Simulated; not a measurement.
# Calculations on C₂H₃BClFS

## 1. Relaxation

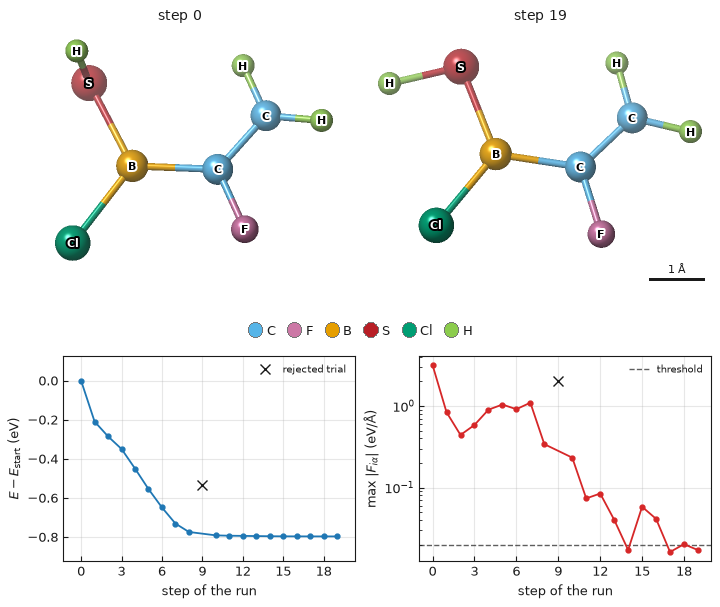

First and last geometry of a relaxation of C2H3BClFS, with the history of the run. Style: ball-and-stick. Shown at a tilt.

The run was meant to prepare an end point of a later path (hydrogen shift) calculation, from a guessed geometry; whether the relaxed structure still is that end point isn't judged here.

The calculation used an electronic-structure code, RKS r2SCANh-D4/def2-SVP. Settings: no spin polarisation; force threshold 0.02 eV/Å; at most 50 steps.

Q: Read the history and describe the run.

A: It converged. The largest move after the best rigid fit is that of an H atom, 1.20 Å. By element the largest moves are H 1.20 Å, S 0.62 Å, Cl 0.37 Å, B 0.26 Å, F 0.21 Å, C 0.12 Å. Some distances before and after: B–S 1.933 → 1.798 Å, B–Cl 1.830 → 1.756 Å, C–H 1.033 → 1.092 Å, H–S 1.381 → 1.348 Å. Bond angles that change, for instance: B–S–H 88.6° → 96.3°, C–C–H 116.5° → 120.2°, S–B–Cl 118.2° → 121.5°. Among other motions, groups turn about B–S by about 90°. After 18 accepted moves (19 points after the start) the energy has fallen by 0.797 eV. The largest force component goes from 3.2 to 0.017 eV/Å. The line search rejected the trial step at point 9 of the run, counted from 0. The forces were under the threshold at step 14 (counted from 0), but the run went on from there.

```json
{"step": "0", "E − E(0), eV": "0.0000", "largest force component, eV/Å": "3.1768", "note": ""}
{"step": "1", "E − E(0), eV": "-0.2091", "largest force component, eV/Å": "0.8396", "note": ""}
{"step": "2", "E − E(0), eV": "-0.2852", "largest force component, eV/Å": "0.4418", "note": ""}
{"step": "3", "E − E(0), eV": "-0.3494", "largest force component, eV/Å": "0.5860", "note": ""}
{"step": "4", "E − E(0), eV": "-0.4497", "largest force component, eV/Å": "0.9018", "note": ""}
{"step": "5", "E − E(0), eV": "-0.5546", "largest force component, eV/Å": "1.0428", "note": ""}
{"step": "6", "E − E(0), eV": "-0.6489", "largest force component, eV/Å": "0.9145", "note": ""}
{"step": "7", "E − E(0), eV": "-0.7311", "largest force component, eV/Å": "1.0988", "note": ""}
{"step": "8", "E − E(0), eV": "-0.7740", "largest force component, eV/Å": "0.3408", "note": ""}
{"step": "9", "E − E(0), eV": "-0.5343", "largest force component, eV/Å": "2.0247", "note": "rejected"}
{"step": "10", "E − E(0), eV": "-0.7915", "largest force component, eV/Å": "0.2329", "note": ""}
{"step": "11", "E − E(0), eV": "-0.7933", "largest force component, eV/Å": "0.0736", "note": ""}
{"step": "12", "E − E(0), eV": "-0.7940", "largest force component, eV/Å": "0.0846", "note": ""}
{"step": "13", "E − E(0), eV": "-0.7951", "largest force component, eV/Å": "0.0403", "note": ""}
{"step": "14", "E − E(0), eV": "-0.7959", "largest force component, eV/Å": "0.0172", "note": ""}
{"step": "15", "E − E(0), eV": "-0.7964", "largest force component, eV/Å": "0.0582", "note": ""}
{"step": "16", "E − E(0), eV": "-0.7966", "largest force component, eV/Å": "0.0414", "note": ""}
{"step": "17", "E − E(0), eV": "-0.7967", "largest force component, eV/Å": "0.0162", "note": ""}
{"step": "18", "E − E(0), eV": "-0.7968", "largest force component, eV/Å": "0.0202", "note": ""}
{"step": "19", "E − E(0), eV": "-0.7968", "largest force component, eV/Å": "0.0171", "note": ""}
```

## 2. Relaxation

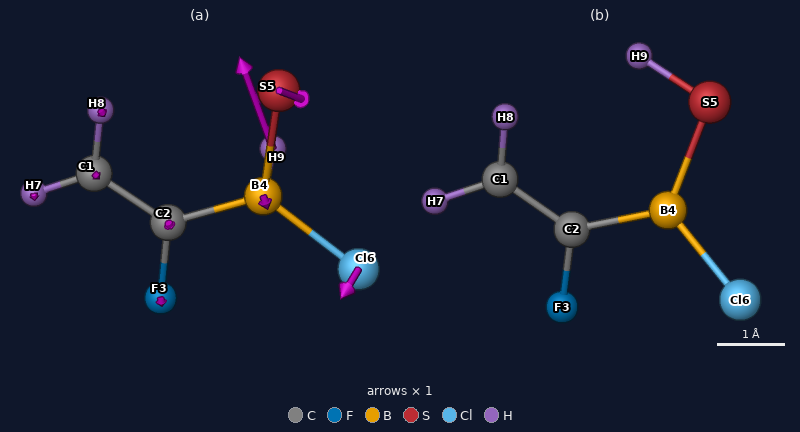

The structure of C2H3BClFS before (left) and after (right) a relaxation, at one scale. The purple arrows give the displacements, at their true length.

A ball-and-stick model, seen from a free direction.

The run was meant to prepare an end point of a later path (hydrogen shift) calculation, from a guessed geometry; whether the relaxed structure still is that end point isn't judged here.

All numbers below come from an electronic-structure code, RKS r2SCANh-D4/def2-SVP.

Input
```yaml
crystal:
  periodic: [false, false, false]
  atoms:
    - { symbol: C, position_ang: [-0.0167, -1.5308, -0.1918] }
    - { symbol: C, position_ang: [0.2647, -0.5008, 0.6312] }
    - { symbol: F, position_ang: [0.9514, -0.79, 1.7355] }
    - { symbol: B, position_ang: [-0.0631, 1.0114, 0.3659] }
    - { symbol: S, position_ang: [-1.1298, 1.5049, -1.1683] }
    - { symbol: Cl, position_ang: [0.3749, 2.3169, 1.5714] }
    - { symbol: H, position_ang: [0.2627, -2.5028, 0.0205] }
    - { symbol: H, position_ang: [-0.5965, -1.286, -1.1157] }
    - { symbol: H, position_ang: [0.84386, 1.10805, -0.36689] }
basis:
  gaussian: { orbitals: def2-SVP }
hamiltonian:
  xc: r2scanh
  dispersion: d4
relax:
  f_tol: 0.02
  max_steps: 50
```

Command:
```bash
dft run input.yaml --threads 2 --pin off --max-ram 3072MiB --backend cpu --events-out ev --progress --plain --runs-dir out
```

Q: Describe what moved and what it gained.

A: After 17 accepted moves (18 points after the start) the energy has fallen by 3.574 eV. The largest force component goes from 3.5 to 0.015 eV/Å. The line search rejected the trial step at point 13 of the run, counted from 0. The atom that moves furthest after the best rigid fit is H9 (1.68 Å). By element the largest moves are H 1.68 Å, S 0.92 Å, Cl 0.66 Å, B 0.25 Å, C 0.16 Å, F 0.16 Å. Near-neighbour distances that change, for instance: B4–H9 1.170 → 2.370 Å, S5–H9 2.167 → 1.349 Å, B4–S5 1.933 → 1.793 Å, B4–Cl6 1.830 → 1.756 Å. New bonds form, among them: S5–H9 (2.17 → 1.35 Å). Bonds break, among them: B4–H9 (1.17 → 2.37 Å). Bond angles that change, for instance: C2–B4–S5 119.7° → 124.5°, C2–C1–H8 116.5° → 120.6°, C2–B4–Cl6 121.7° → 118.5°. Among other motions, groups turn about C2–B4 by about 25°.

## 3. Path

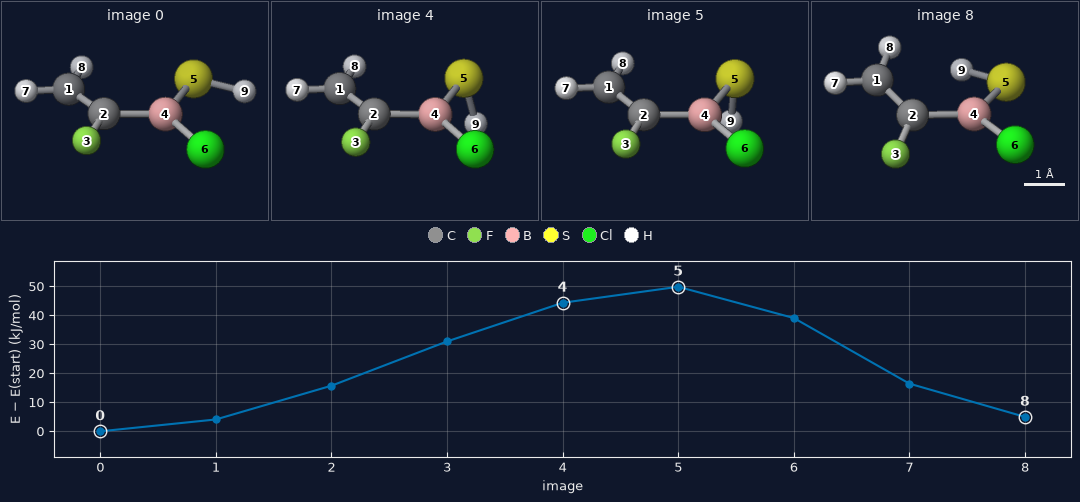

A nudged-elastic-band calculation for C2H3BClFS. Images are numbered from 0 (start) to 8 (end). Style: ball-and-stick. Shown from a free direction.

Computed with RKS r2SCANh-D4/def2-SVP. Settings: 7 movable images; climbing image; force threshold 0.03 eV/Å; iteration limit 29; starting path through a guess of the saddle point.

What happens along the path, and what is the barrier?

Forward barrier 49.9 kJ/mol, backward barrier 44.9 kJ/mol, with image 5 at the top; the reaction energy is +5.0 kJ/mol. No bond forms or breaks between the ends. Bond angles that change up to the highest image, for instance: B4–S5–H9 96.3° → 92.3°, C2–B4–S5 119.4° → 121.4°. The band converged in 9 iterations. The largest component of the band force went from 21 to 0.029 eV/Å. The climbing image converged on the top of the path. Its vibrational analysis gives one imaginary mode (415i cm⁻¹), as a transition state must have.

The run took 4.7 min on 2 threads of Intel(R) Xeon(R) Platinum 8375C CPU @ 2.90GHz (Ice Lake) (shared host), peak memory 0.31 GiB.
